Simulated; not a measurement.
CH7B: molecular dynamics (part 1 of 4)

- system: CH7B
- method: RKS PBE-D4/def2-mTZVP

It belongs to a series of runs on one base structure; here: dynamics from the highest image of the converged band. Figures and captions count atoms from 1; the log counts them from 0 in places.

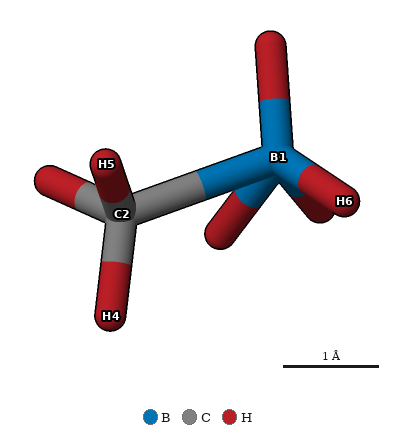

**Figure 1.** The input geometry (stick view, seen at a tilt; atoms are numbered from 1 in the order of the input). Bond lengths as drawn: B–C 1.76 Å, B–H 1.20 to 1.28 Å and C–H 1.10 Å.

**The input**
```yaml
crystal:
  periodic: [false, false, false]
  atoms:
    - { symbol: B, position_ang: [-0.042698, -0.328038, 0.187306] }
    - { symbol: C, position_ang: [-0.007518, -0.004626, 1.921906] }
    - { symbol: H, position_ang: [-0.947446, -0.16055, 2.46614] }
    - { symbol: H, position_ang: [0.826746, -0.426215, 2.497902] }
    - { symbol: H, position_ang: [0.16008, 1.076526, 1.852922] }
    - { symbol: H, position_ang: [1.052342, -0.101643, -0.243648] }
    - { symbol: H, position_ang: [-1.051622, 0.155248, -0.241929] }
    - { symbol: H, position_ang: [-0.196063, -1.58473, 0.024135] }
    - { symbol: H, position_ang: [-0.14412, -1.197973, 1.088168] }
basis:
  gaussian: { orbitals: def2-mTZVP }
hamiltonian:
  xc: pbe
  dispersion: d4
md:
  timestep: 0.5
  n_steps: 200
  ensemble: nve
  temperature: 300.0
  initial_velocities: maxwell_boltzmann
  seed: 4567
```

Run on 1 thread of Arm Neoverse V1, 24 GiB of memory available, shared host.

Run as:
```bash
dft run input.yaml --threads 1 --pin off --max-ram 2048MiB --backend cpu --events-out ev --progress --plain --runs-dir out
```

**Log**
```
Engine: dft, aarch64-unknown-linux-gnu
Functional definition: PBE
  parameter kappa = 0.804
  parameter beta = 0.06672455060314922
  exchange = pbe_x(kappa = kappa, mu = beta*pi^2/3)
  correlation = pbe_c(beta = beta)
666 factors; their error is unknown
mean field evaluation 1: about -1814.3112 eV, gradient 5.8e1 eV
mean field evaluation 2: about -1802.7380 eV, gradient 8.2e1 eV
mean field evaluation 4: about -1822.7905 eV, gradient 4.8e0 eV
mean field evaluation 8: about -1822.8216 eV, gradient 9.3e-2 eV
mean field -1822.82158111 eV, -66.9874575530 hartree, gradient 3.8e-5 eV, S^2 0.000000; 0 other end points of the search recorded, 0 dependent functions left out
the calculation of the forces begins
reference -1822.82162158 eV, -66.9874590401 hartree; 9, 9 occupied and 50, 50 virtual orbitals, 666 factors
md step     0: t =     0.00 fs  T =   300.0 K  F+E_penalty+E_count = -1822.91223413 eV  E_kin = 0.271446 eV  conserved = -1822.64078814 eV  (24 SCF iters)
these checks for a lower state are left out or cut short: starts, cluster_reference, orbital_swaps, neighbouring_geometries, increment
666 factors; their error is unknown
mean field evaluation 16: about -1822.8551 eV, gradient 9.6e-1 eV
mean field -1822.81484898 eV, -66.9872101516 hartree, gradient 2.3e-5 eV, S^2 0.000000; 0 other end points of the search recorded, 0 dependent functions left out
the calculation of the forces begins
reference -1822.81488944 eV, -66.9872116386 hartree; 9, 9 occupied and 50, 50 virtual orbitals, 666 factors
md step     1: t =     0.50 fs  T =   292.6 K  F+E_penalty+E_count = -1822.90547125 eV  E_kin = 0.264787 eV  conserved = -1822.64068475 eV  (28 SCF iters, 3 dispersion substeps)
[... from here on the SCF iterations and repeated set-up lines of each step are left out, up to the last step ...]
md step     2: t =     1.00 fs  T =   271.4 K  F+E_penalty+E_count = -1822.88598561 eV  E_kin = 0.245553 eV  conserved = -1822.64043216 eV  (28 SCF iters, 3 dispersion substeps)
md step     3: t =     1.50 fs  T =   240.5 K  F+E_penalty+E_count = -1822.85767022 eV  E_kin = 0.217569 eV  conserved = -1822.64010089 eV  (28 SCF iters, 3 dispersion substeps)
md step     4: t =     2.00 fs  T =   205.5 K  F+E_penalty+E_count = -1822.82567645 eV  E_kin = 0.185900 eV  conserved = -1822.63977629 eV  (28 SCF iters, 3 dispersion substeps)
md step     5: t =     2.50 fs  T =   171.9 K  F+E_penalty+E_count = -1822.79508186 eV  E_kin = 0.155548 eV  conserved = -1822.63953340 eV  (28 SCF iters, 3 dispersion substeps)
md step     6: t =     3.00 fs  T =   144.0 K  F+E_penalty+E_count = -1822.76971224 eV  E_kin = 0.130296 eV  conserved = -1822.63941605 eV  (28 SCF iters, 3 dispersion substeps)
md step     7: t =     3.50 fs  T =   123.8 K  F+E_penalty+E_count = -1822.75144270 eV  E_kin = 0.112015 eV  conserved = -1822.63942809 eV  (28 SCF iters, 3 dispersion substeps)
md step     8: t =     4.00 fs  T =   111.2 K  F+E_penalty+E_count = -1822.74011781 eV  E_kin = 0.100578 eV  conserved = -1822.63953937 eV  (28 SCF iters, 3 dispersion substeps)
md step     9: t =     4.50 fs  T =   104.2 K  F+E_penalty+E_count = -1822.73400850 eV  E_kin = 0.094308 eV  conserved = -1822.63970072 eV  (28 SCF iters, 3 dispersion substeps)
md step    10: t =     5.00 fs  T =   100.3 K  F+E_penalty+E_count = -1822.73058123 eV  E_kin = 0.090722 eV  conserved = -1822.63985973 eV  (28 SCF iters, 3 dispersion substeps)
md step    11: t =     5.50 fs  T =    96.6 K  F+E_penalty+E_count = -1822.72733705 eV  E_kin = 0.087366 eV  conserved = -1822.63997084 eV  (28 SCF iters, 3 dispersion substeps)
md step    12: t =     6.00 fs  T =    91.2 K  F+E_penalty+E_count = -1822.72254575 eV  E_kin = 0.082544 eV  conserved = -1822.64000194 eV  (28 SCF iters, 3 dispersion substeps)
md step    13: t =     6.50 fs  T =    83.8 K  F+E_penalty+E_count = -1822.71575910 eV  E_kin = 0.075819 eV  conserved = -1822.63994031 eV  (28 SCF iters, 3 dispersion substeps)
md step    14: t =     7.00 fs  T =    75.4 K  F+E_penalty+E_count = -1822.70800052 eV  E_kin = 0.068201 eV  conserved = -1822.63979965 eV  (28 SCF iters, 3 dispersion substeps)
md step    15: t =     7.50 fs  T =    68.4 K  F+E_penalty+E_count = -1822.70152722 eV  E_kin = 0.061904 eV  conserved = -1822.63962339 eV  (28 SCF iters, 3 dispersion substeps)
md step    16: t =     8.00 fs  T =    65.9 K  F+E_penalty+E_count = -1822.69913253 eV  E_kin = 0.059657 eV  conserved = -1822.63947568 eV  (30 SCF iters, 3 dispersion substeps)
md step    17: t =     8.50 fs  T =    70.4 K  F+E_penalty+E_count = -1822.70314541 eV  E_kin = 0.063729 eV  conserved = -1822.63941684 eV  (43 SCF iters, 3 dispersion substeps)
md step    18: t =     9.00 fs  T =    82.9 K  F+E_penalty+E_count = -1822.71450460 eV  E_kin = 0.075030 eV  conserved = -1822.63947423 eV  (29 SCF iters, 3 dispersion substeps)
md step    19: t =     9.50 fs  T =   102.5 K  F+E_penalty+E_count = -1822.73234165 eV  E_kin = 0.092714 eV  conserved = -1822.63962791 eV  (28 SCF iters, 3 dispersion substeps)
md step    20: t =    10.00 fs  T =   126.5 K  F+E_penalty+E_count = -1822.75428255 eV  E_kin = 0.114460 eV  conserved = -1822.63982205 eV  (28 SCF iters, 3 dispersion substeps)
md step    21: t =    10.50 fs  T =   151.7 K  F+E_penalty+E_count = -1822.77729735 eV  E_kin = 0.137304 eV  conserved = -1822.63999378 eV  (28 SCF iters, 3 dispersion substeps)
md step    22: t =    11.00 fs  T =   175.3 K  F+E_penalty+E_count = -1822.79867090 eV  E_kin = 0.158571 eV  conserved = -1822.64009955 eV  (28 SCF iters, 3 dispersion substeps)
md step    23: t =    11.50 fs  T =   195.1 K  F+E_penalty+E_count = -1822.81669047 eV  E_kin = 0.176564 eV  conserved = -1822.64012690 eV  (28 SCF iters, 3 dispersion substeps)
md step    24: t =    12.00 fs  T =   210.8 K  F+E_penalty+E_count = -1822.83085997 eV  E_kin = 0.190768 eV  conserved = -1822.64009154 eV  (28 SCF iters, 3 dispersion substeps)
md step    25: t =    12.50 fs  T =   222.9 K  F+E_penalty+E_count = -1822.84167291 eV  E_kin = 0.201647 eV  conserved = -1822.64002621 eV  (28 SCF iters, 3 dispersion substeps)
md step    26: t =    13.00 fs  T =   232.3 K  F+E_penalty+E_count = -1822.85011306 eV  E_kin = 0.210147 eV  conserved = -1822.63996640 eV  (28 SCF iters, 3 dispersion substeps)
md step    27: t =    13.50 fs  T =   240.0 K  F+E_penalty+E_count = -1822.85710650 eV  E_kin = 0.217170 eV  conserved = -1822.63993663 eV  (28 SCF iters, 3 dispersion substeps)
md step    28: t =    14.00 fs  T =   246.7 K  F+E_penalty+E_count = -1822.86313742 eV  E_kin = 0.223195 eV  conserved = -1822.63994270 eV  (28 SCF iters, 3 dispersion substeps)
md step    29: t =    14.50 fs  T =   252.2 K  F+E_penalty+E_count = -1822.86814758 eV  E_kin = 0.228174 eV  conserved = -1822.63997378 eV  (28 SCF iters, 3 dispersion substeps)
md step    30: t =    15.00 fs  T =   256.1 K  F+E_penalty+E_count = -1822.87169322 eV  E_kin = 0.231681 eV  conserved = -1822.64001201 eV  (28 SCF iters, 3 dispersion substeps)
md step    31: t =    15.50 fs  T =   257.7 K  F+E_penalty+E_count = -1822.87322089 eV  E_kin = 0.233179 eV  conserved = -1822.64004160 eV  (28 SCF iters, 3 dispersion substeps)
md step    32: t =    16.00 fs  T =   256.7 K  F+E_penalty+E_count = -1822.87232709 eV  E_kin = 0.232276 eV  conserved = -1822.64005105 eV  (28 SCF iters, 3 dispersion substeps)
md step    33: t =    16.50 fs  T =   253.0 K  F+E_penalty+E_count = -1822.86896158 eV  E_kin = 0.228933 eV  conserved = -1822.64002896 eV  (28 SCF iters, 3 dispersion substeps)
md step    34: t =    17.00 fs  T =   247.2 K  F+E_penalty+E_count = -1822.86361608 eV  E_kin = 0.223653 eV  conserved = -1822.63996289 eV  (28 SCF iters, 3 dispersion substeps)
md step    35: t =    17.50 fs  T =   240.6 K  F+E_penalty+E_count = -1822.85750433 eV  E_kin = 0.217658 eV  conserved = -1822.63984673 eV  (28 SCF iters, 3 dispersion substeps)
md step    36: t =    18.00 fs  T =   235.3 K  F+E_penalty+E_count = -1822.85261687 eV  E_kin = 0.212921 eV  conserved = -1822.63969541 eV  (28 SCF iters, 3 dispersion substeps)
md step    37: t =    18.50 fs  T =   234.2 K  F+E_penalty+E_count = -1822.85144443 eV  E_kin = 0.211891 eV  conserved = -1822.63955369 eV  (28 SCF iters, 3 dispersion substeps)
md step    38: t =    19.00 fs  T =   239.6 K  F+E_penalty+E_count = -1822.85626237 eV  E_kin = 0.216777 eV  conserved = -1822.63948526 eV  (28 SCF iters, 3 dispersion substeps)
md step    39: t =    19.50 fs  T =   252.7 K  F+E_penalty+E_count = -1822.86816450 eV  E_kin = 0.228625 eV  conserved = -1822.63953933 eV  (28 SCF iters, 3 dispersion substeps)
md step    40: t =    20.00 fs  T =   272.6 K  F+E_penalty+E_count = -1822.88634040 eV  E_kin = 0.246624 eV  conserved = -1822.63971627 eV  (28 SCF iters, 3 dispersion substeps)
md step    41: t =    20.50 fs  T =   296.3 K  F+E_penalty+E_count = -1822.90809889 eV  E_kin = 0.268141 eV  conserved = -1822.63995799 eV  (28 SCF iters, 3 dispersion substeps)
md step    42: t =    21.00 fs  T =   320.1 K  F+E_penalty+E_count = -1822.92976861 eV  E_kin = 0.289596 eV  conserved = -1822.64017303 eV  (27 SCF iters, 3 dispersion substeps)
md step    43: t =    21.50 fs  T =   340.2 K  F+E_penalty+E_count = -1822.94809934 eV  E_kin = 0.307820 eV  conserved = -1822.64027946 eV  (27 SCF iters, 3 dispersion substeps)
md step    44: t =    22.00 fs  T =   355.1 K  F+E_penalty+E_count = -1822.96151924 eV  E_kin = 0.321279 eV  conserved = -1822.64024025 eV  (27 SCF iters, 3 dispersion substeps)
md step    45: t =    22.50 fs  T =   365.4 K  F+E_penalty+E_count = -1822.97070785 eV  E_kin = 0.330632 eV  conserved = -1822.64007547 eV  (27 SCF iters, 3 dispersion substeps)
md step    46: t =    23.00 fs  T =   374.0 K  F+E_penalty+E_count = -1822.97828689 eV  E_kin = 0.338435 eV  conserved = -1822.63985146 eV  (28 SCF iters, 3 dispersion substeps)
md step    47: t =    23.50 fs  T =   384.8 K  F+E_penalty+E_count = -1822.98779575 eV  E_kin = 0.348143 eV  conserved = -1822.63965246 eV  (28 SCF iters, 3 dispersion substeps)
md step    48: t =    24.00 fs  T =   401.0 K  F+E_penalty+E_count = -1823.00238593 eV  E_kin = 0.362839 eV  conserved = -1822.63954724 eV  (43 SCF iters, 3 dispersion substeps)
md step    49: t =    24.50 fs  T =   424.6 K  F+E_penalty+E_count = -1823.02374698 eV  E_kin = 0.384182 eV  conserved = -1822.63956516 eV  (28 SCF iters, 3 dispersion substeps)
md step    50: t =    25.00 fs  T =   455.3 K  F+E_penalty+E_count = -1823.05162932 eV  E_kin = 0.411936 eV  conserved = -1822.63969351 eV  (28 SCF iters, 3 dispersion substeps)
md step    51: t =    25.50 fs  T =   490.8 K  F+E_penalty+E_count = -1823.08402197 eV  E_kin = 0.444130 eV  conserved = -1822.63989183 eV  (28 SCF iters, 3 dispersion substeps)
md step    52: t =    26.00 fs  T =   527.9 K  F+E_penalty+E_count = -1823.11777521 eV  E_kin = 0.477664 eV  conserved = -1822.64011153 eV  (28 SCF iters, 3 dispersion substeps)
md step    53: t =    26.50 fs  T =   562.6 K  F+E_penalty+E_count = -1823.14937428 eV  E_kin = 0.509066 eV  conserved = -1822.64030841 eV  (28 SCF iters, 3 dispersion substeps)
md step    54: t =    27.00 fs  T =   591.5 K  F+E_penalty+E_count = -1823.17566234 eV  E_kin = 0.535216 eV  conserved = -1822.64044653 eV  (28 SCF iters, 3 dispersion substeps)
md step    55: t =    27.50 fs  T =   612.2 K  F+E_penalty+E_count = -1823.19444020 eV  E_kin = 0.553942 eV  conserved = -1822.64049842 eV  (28 SCF iters, 3 dispersion substeps)
md step    56: t =    28.00 fs  T =   623.9 K  F+E_penalty+E_count = -1823.20492961 eV  E_kin = 0.564482 eV  conserved = -1822.64044803 eV  (28 SCF iters, 3 dispersion substeps)
md step    57: t =    28.50 fs  T =   627.4 K  F+E_penalty+E_count = -1823.20802020 eV  E_kin = 0.567720 eV  conserved = -1822.64030008 eV  (28 SCF iters, 3 dispersion substeps)
md step    58: t =    29.00 fs  T =   625.5 K  F+E_penalty+E_count = -1823.20602347 eV  E_kin = 0.565935 eV  conserved = -1822.64008891 eV  (28 SCF iters, 3 dispersion substeps)
md step    59: t =    29.50 fs  T =   621.3 K  F+E_penalty+E_count = -1823.20199512 eV  E_kin = 0.562124 eV  conserved = -1822.63987133 eV  (28 SCF iters, 3 dispersion substeps)
md step    60: t =    30.00 fs  T =   618.3 K  F+E_penalty+E_count = -1823.19919539 eV  E_kin = 0.559471 eV  conserved = -1822.63972448 eV  (28 SCF iters, 3 dispersion substeps)
md step    61: t =    30.50 fs  T =   619.2 K  F+E_penalty+E_count = -1823.19996596 eV  E_kin = 0.560256 eV  conserved = -1822.63971016 eV  (28 SCF iters, 3 dispersion substeps)
md step    62: t =    31.00 fs  T =   624.2 K  F+E_penalty+E_count = -1823.20458735 eV  E_kin = 0.564754 eV  conserved = -1822.63983345 eV  (28 SCF iters, 3 dispersion substeps)
md step    63: t =    31.50 fs  T =   631.2 K  F+E_penalty+E_count = -1823.21118367 eV  E_kin = 0.571148 eV  conserved = -1822.64003589 eV  (28 SCF iters, 3 dispersion substeps)
md step    64: t =    32.00 fs  T =   637.1 K  F+E_penalty+E_count = -1823.21664236 eV  E_kin = 0.576419 eV  conserved = -1822.64022291 eV  (28 SCF iters, 3 dispersion substeps)
md step    65: t =    32.50 fs  T =   638.5 K  F+E_penalty+E_count = -1823.21806946 eV  E_kin = 0.577759 eV  conserved = -1822.64031022 eV  (28 SCF iters, 3 dispersion substeps)
md step    66: t =    33.00 fs  T =   634.2 K  F+E_penalty+E_count = -1823.21409097 eV  E_kin = 0.573830 eV  conserved = -1822.64026094 eV  (28 SCF iters, 3 dispersion substeps)
md step    67: t =    33.50 fs  T =   624.8 K  F+E_penalty+E_count = -1823.20543776 eV  E_kin = 0.565341 eV  conserved = -1822.64009666 eV  (27 SCF iters, 3 dispersion substeps)
md step    68: t =    34.00 fs  T =   613.1 K  F+E_penalty+E_count = -1823.19463703 eV  E_kin = 0.554755 eV  conserved = -1822.63988180 eV  (28 SCF iters, 3 dispersion substeps)
md step    69: t =    34.50 fs  T =   602.7 K  F+E_penalty+E_count = -1823.18503453 eV  E_kin = 0.545341 eV  conserved = -1822.63969312 eV  (27 SCF iters, 3 dispersion substeps)
md step    70: t =    35.00 fs  T =   596.8 K  F+E_penalty+E_count = -1823.17961248 eV  E_kin = 0.540024 eV  conserved = -1822.63958812 eV  (28 SCF iters, 3 dispersion substeps)
md step    71: t =    35.50 fs  T =   597.4 K  F+E_penalty+E_count = -1823.18008792 eV  E_kin = 0.540502 eV  conserved = -1822.63958638 eV  (28 SCF iters, 3 dispersion substeps)
md step    72: t =    36.00 fs  T =   604.4 K  F+E_penalty+E_count = -1823.18658372 eV  E_kin = 0.546914 eV  conserved = -1822.63967018 eV  (27 SCF iters, 3 dispersion substeps)
md step    73: t =    36.50 fs  T =   616.8 K  F+E_penalty+E_count = -1823.19787469 eV  E_kin = 0.558074 eV  conserved = -1822.63980020 eV  (28 SCF iters, 3 dispersion substeps)
md step    74: t =    37.00 fs  T =   632.2 K  F+E_penalty+E_count = -1823.21198269 eV  E_kin = 0.572048 eV  conserved = -1822.63993439 eV  (28 SCF iters, 3 dispersion substeps)
md step    75: t =    37.50 fs  T =   648.5 K  F+E_penalty+E_count = -1823.22683456 eV  E_kin = 0.586794 eV  conserved = -1822.64004099 eV  (28 SCF iters, 3 dispersion substeps)
md step    76: t =    38.00 fs  T =   663.9 K  F+E_penalty+E_count = -1823.24077794 eV  E_kin = 0.600676 eV  conserved = -1822.64010186 eV  (28 SCF iters, 3 dispersion substeps)
md step    77: t =    38.50 fs  T =   677.2 K  F+E_penalty+E_count = -1823.25288917 eV  E_kin = 0.612780 eV  conserved = -1822.64010958 eV  (27 SCF iters, 3 dispersion substeps)
md step    78: t =    39.00 fs  T =   688.6 K  F+E_penalty+E_count = -1823.26310348 eV  E_kin = 0.623039 eV  conserved = -1822.64006424 eV  (28 SCF iters, 3 dispersion substeps)
md step    79: t =    39.50 fs  T =   698.7 K  F+E_penalty+E_count = -1823.27220110 eV  E_kin = 0.632224 eV  conserved = -1822.63997678 eV  (42 SCF iters, 3 dispersion substeps)
md step    80: t =    40.00 fs  T =   709.2 K  F+E_penalty+E_count = -1823.28160259 eV  E_kin = 0.641726 eV  conserved = -1822.63987626 eV  (27 SCF iters, 3 dispersion substeps)
md step    81: t =    40.50 fs  T =   721.8 K  F+E_penalty+E_count = -1823.29288285 eV  E_kin = 0.653073 eV  conserved = -1822.63980960 eV  (28 SCF iters, 3 dispersion substeps)
md step    82: t =    41.00 fs  T =   737.4 K  F+E_penalty+E_count = -1823.30703449 eV  E_kin = 0.667211 eV  conserved = -1822.63982371 eV  (27 SCF iters, 3 dispersion substeps)
md step    83: t =    41.50 fs  T =   755.8 K  F+E_penalty+E_count = -1823.32376196 eV  E_kin = 0.683826 eV  conserved = -1822.63993644 eV  (27 SCF iters, 3 dispersion substeps)
md step    84: t =    42.00 fs  T =   774.9 K  F+E_penalty+E_count = -1823.34123285 eV  E_kin = 0.701114 eV  conserved = -1822.64011872 eV  (27 SCF iters, 3 dispersion substeps)
md step    85: t =    42.50 fs  T =   791.6 K  F+E_penalty+E_count = -1823.35653858 eV  E_kin = 0.716234 eV  conserved = -1822.64030462 eV  (28 SCF iters, 3 dispersion substeps)
md step    86: t =    43.00 fs  T =   802.7 K  F+E_penalty+E_count = -1823.36671089 eV  E_kin = 0.726288 eV  conserved = -1822.64042326 eV  (28 SCF iters, 3 dispersion substeps)
md step    87: t =    43.50 fs  T =   806.1 K  F+E_penalty+E_count = -1823.36981450 eV  E_kin = 0.729382 eV  conserved = -1822.64043213 eV  (27 SCF iters, 3 dispersion substeps)
md step    88: t =    44.00 fs  T =   801.6 K  F+E_penalty+E_count = -1823.36561101 eV  E_kin = 0.725277 eV  conserved = -1822.64033397 eV  (27 SCF iters, 3 dispersion substeps)
md step    89: t =    44.50 fs  T =   790.6 K  F+E_penalty+E_count = -1823.35553298 eV  E_kin = 0.715362 eV  conserved = -1822.64017090 eV  (27 SCF iters, 3 dispersion substeps)
md step    90: t =    45.00 fs  T =   775.9 K  F+E_penalty+E_count = -1823.34205248 eV  E_kin = 0.702051 eV  conserved = -1822.64000099 eV  (27 SCF iters, 3 dispersion substeps)
md step    91: t =    45.50 fs  T =   760.3 K  F+E_penalty+E_count = -1823.32779608 eV  E_kin = 0.687926 eV  conserved = -1822.63987029 eV  (27 SCF iters, 3 dispersion substeps)
md step    92: t =    46.00 fs  T =   746.0 K  F+E_penalty+E_count = -1823.31482567 eV  E_kin = 0.675029 eV  conserved = -1822.63979673 eV  (26 SCF iters, 3 dispersion substeps)
md step    93: t =    46.50 fs  T =   734.5 K  F+E_penalty+E_count = -1823.30433210 eV  E_kin = 0.664558 eV  conserved = -1822.63977385 eV  (26 SCF iters, 3 dispersion substeps)
md step    94: t =    47.00 fs  T =   726.0 K  F+E_penalty+E_count = -1823.29669931 eV  E_kin = 0.656912 eV  conserved = -1822.63978744 eV  (26 SCF iters, 3 dispersion substeps)
md step    95: t =    47.50 fs  T =   720.5 K  F+E_penalty+E_count = -1823.29170732 eV  E_kin = 0.651879 eV  conserved = -1822.63982843 eV  (27 SCF iters, 3 dispersion substeps)
md step    96: t =    48.00 fs  T =   717.0 K  F+E_penalty+E_count = -1823.28868539 eV  E_kin = 0.648793 eV  conserved = -1822.63989205 eV  (27 SCF iters, 3 dispersion substeps)
md step    97: t =    48.50 fs  T =   714.7 K  F+E_penalty+E_count = -1823.28662035 eV  E_kin = 0.646654 eV  conserved = -1822.63996680 eV  (27 SCF iters, 3 dispersion substeps)
md step    98: t =    49.00 fs  T =   712.1 K  F+E_penalty+E_count = -1823.28436578 eV  E_kin = 0.644339 eV  conserved = -1822.64002694 eV  (27 SCF iters, 3 dispersion substeps)
md step    99: t =    49.50 fs  T =   708.4 K  F+E_penalty+E_count = -1823.28104688 eV  E_kin = 0.641008 eV  conserved = -1822.64003920 eV  (26 SCF iters, 3 dispersion substeps)
```

Run time: the PBE-D4/def2-mTZVP dynamics run behind this (9 atoms in its input) took 4 min (wall time) on one thread of Arm Neoverse V1. The machine was shared, and the program was a development build.
